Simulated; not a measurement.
**C2H9NOSi: density, localisation and related maps**

The calculation's input:

```
crystal:
  periodic: [false, false, false]
  atoms:
    - { symbol: Si, position_ang: [-0.622579, 1.665903, -0.171203] }
    - { symbol: O, position_ang: [-0.482669, -1.117189, 1.108645] }
    - { symbol: C, position_ang: [0.307286, -2.204444, 0.682831] }
    - { symbol: "N", position_ang: [-1.819827, 0.86392, -0.900198] }
    - { symbol: H, position_ang: [-1.135312, -0.916626, 0.416518] }
    - { symbol: H, position_ang: [-0.740722, 2.703279, 0.902478] }
    - { symbol: C, position_ang: [1.142035, 1.403972, -0.706121] }
    - { symbol: H, position_ang: [1.141194, -2.322248, 1.397388] }
    - { symbol: H, position_ang: [-0.259064, -3.160519, 0.670505] }
    - { symbol: H, position_ang: [0.742037, -2.051727, -0.327471] }
    - { symbol: H, position_ang: [-2.784588, 1.078284, -0.64307] }
    - { symbol: H, position_ang: [1.742891, 1.044138, 0.144119] }
    - { symbol: H, position_ang: [1.586289, 2.350025, -1.056974] }
    - { symbol: H, position_ang: [1.18303, 0.663133, -1.517347] }
basis:
  gaussian: { orbitals: def2-SVP }
hamiltonian:
  xc: b3lyp
relax:
  f_tol: 0.03
  max_steps: 50
output:
  orbitals: {}
```

Launched as:

```sh
dft run input.yaml --threads 4 --pin off --max-ram 5120MiB --backend cpu --events-out ev --progress --plain --runs-dir out
```

The fields are those of the relaxed geometry.

Computed with RKS B3LYP/def2-SVP.

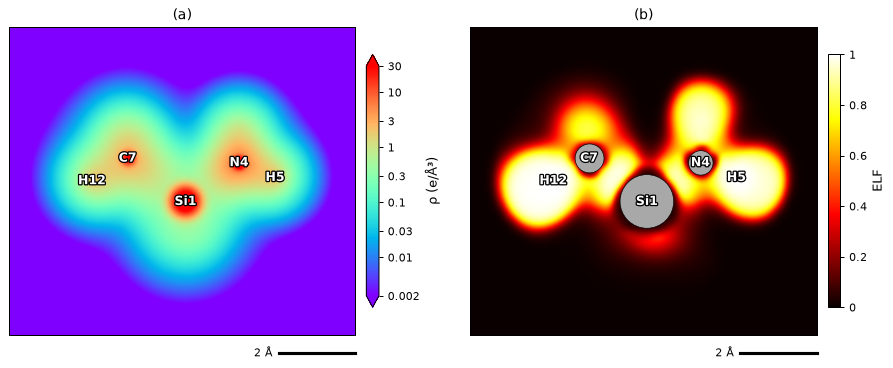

Figure 1. (a) total electron density; (b) ELF on the plane of atoms Si1, N4 and H5. Grey discs cover the atomic cores in the ELF map.

Question: Read the bonding off the picture.

Answer: The section cuts through Si, N, H and C sites. Si–N (1.73 Å): the density is about 1.1 e/Å³ at the midpoint; the ELF peaks at about 0.90 between the atoms: a polar covalent bond. C–Si (1.88 Å): ρ is about 0.97 e/Å³ halfway; the ELF peaks at about 0.95 between the atoms: a shared electron pair. N–H (1.01 Å): ρ is about 2.8 e/Å³ halfway; the ELF climbs to about 1 towards the hydrogen, as it does in any bond to H (a covalent bond by its length). C–H (1.10 Å): the density is about 1.9 e/Å³ at the midpoint; the ELF climbs to about 1 towards the hydrogen; an ordinary covalent bond to hydrogen.

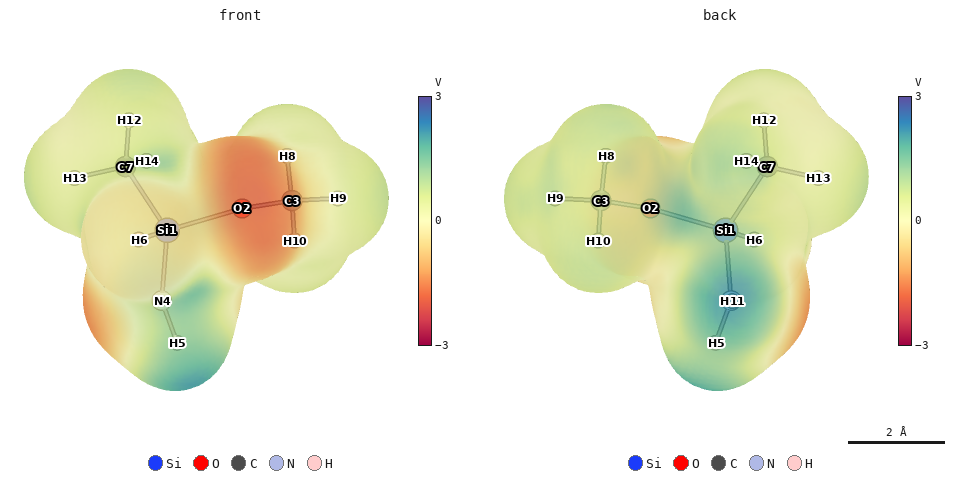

Figure 2. The electrostatic potential painted on the density surface at 0.004 e/bohr³, seen from the front and from behind; the colour scale runs from red (negative) to blue (positive).

Question: Which sites attract a positive test charge, and which a negative one?

Answer: A positive charge is drawn to the negative regions and a negative charge to the positive ones. The most negative region (about −1.9 V) lies over O2, the most positive (about +2.1 V) over H5 and H11. O2 is a likely acceptor of a hydrogen bond.

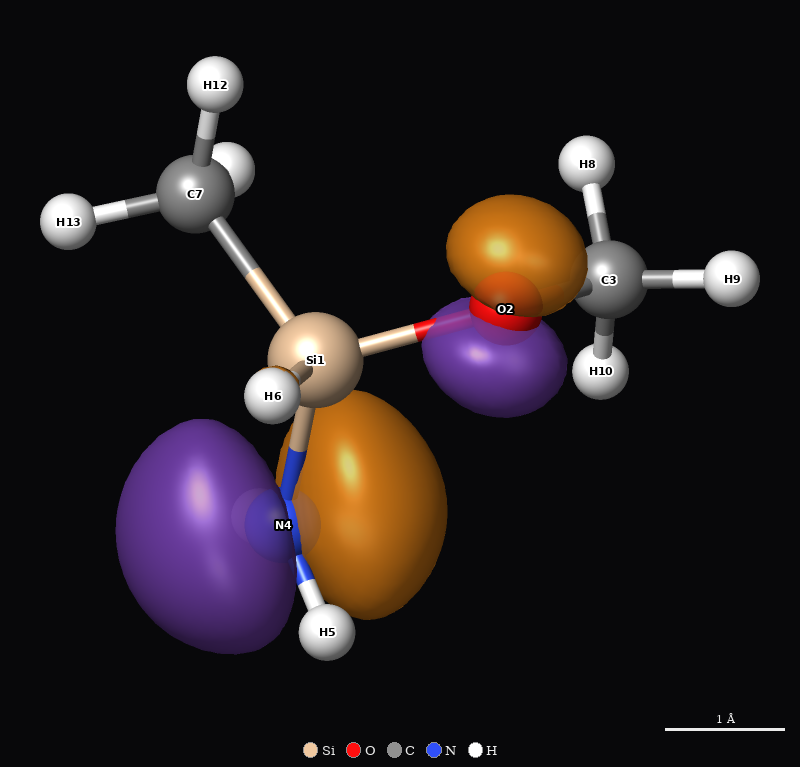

Figure 3. The HOMO at ±0.15 Å⁻³ᐟ² (orange and purple are the two phases), seen at a tilt.

Question: Describe this orbital and give its energy.

Answer: Its weight (Hirshfeld) is mainly on N4 (about 60 %) and O2 (about 15 %). Its energy is −6.88 eV.

Run time: the B3LYP/def2-SVP relaxation behind this (14 atoms in its input) took 2.6 min on 4 threads of Arm Neoverse N1, with a peak memory of 0.28 GiB. The host was shared, and the program was a development build.
